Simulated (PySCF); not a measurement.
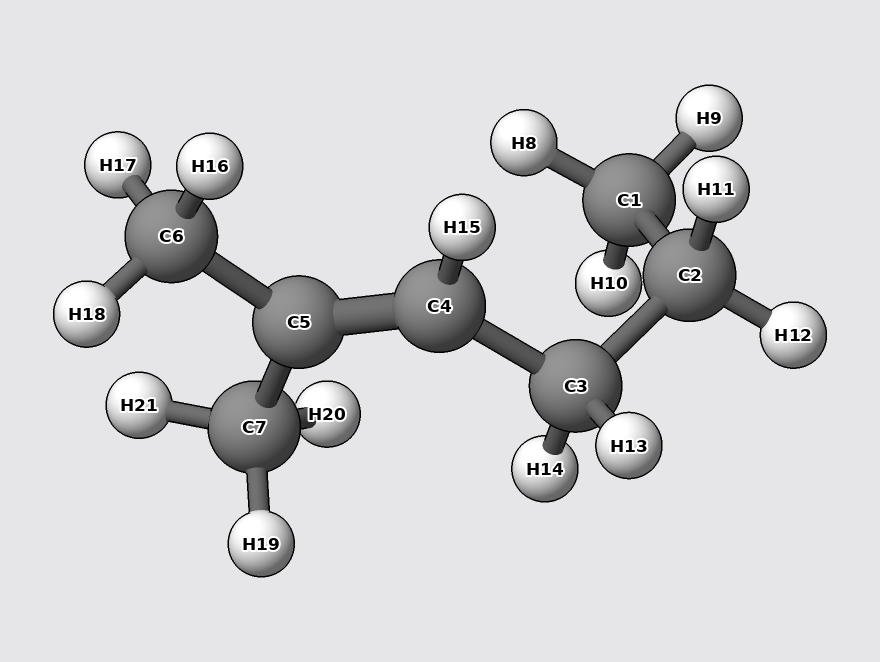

The thickness of each stick grows with its Mayer bond order. Computed geometry: GFN2-xTB optimisation. No frequency run is at hand to confirm it as a minimum. Computed with PBE0/pcSseg-1 (PySCF 2.14.0).

Which bond between heavy atoms has the highest Mayer bond order?

C4–C5, 1.88, at a length of 1.327 Å.

List the Mayer bond orders of C1–C2, C2–C3, C3–C4, C4–C5, C5–C6, C5–C7 (bonds between heavy atoms, one of each equivalent set).

```tsv
bond	Mayer order	length (Å)
C1–C2	1.05	1.523
C2–C3	1.03	1.533
C3–C4	1.05	1.498
C4–C5	1.88	1.327
C5–C6	1.08	1.500
C5–C7	1.05	1.505
```

Time and hardware: the PBE0/pcSseg-1 NMR shielding run behind this (21 atoms in its input) took 28 s (wall time) on one thread of Arm Neoverse V1, with a peak memory of 0.87 GiB. The host was shared, so the time is rough.
